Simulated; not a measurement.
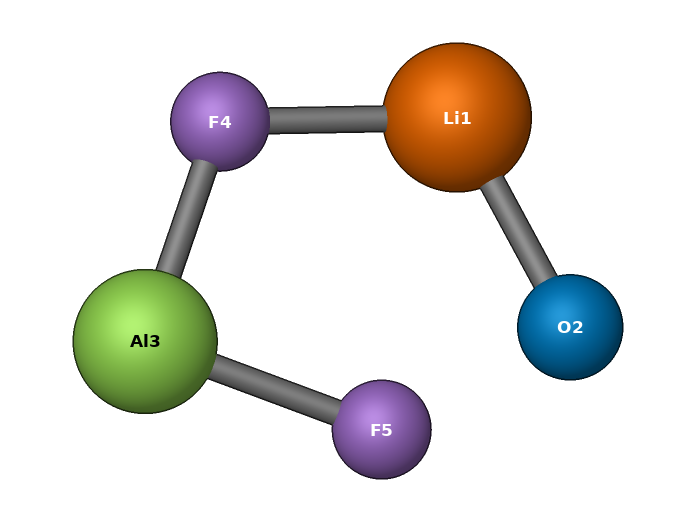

The questions are on Mulliken charges. The computed structure is the end point of a PBE-D4/def2-SVP optimisation. No frequency run is at hand to confirm it as a minimum. Level of theory: RKS PBE-D4/def2-SVP.

Give the Mulliken charges atom by atom.

| atom | value (e) |
| --- | --- |
| Li1 | 0.57 |
| O2 | −0.40 |
| Al3 | 0.46 |
| F4 | −0.43 |
| F5 | −0.20 |

Mulliken values depend strongly on the basis set and can even reverse the polarity of a bond.

The run behind this (5 atoms in its input) took 37 s of wall time on 2 threads of Arm Neoverse V2. The host was shared, and the program was a development build.
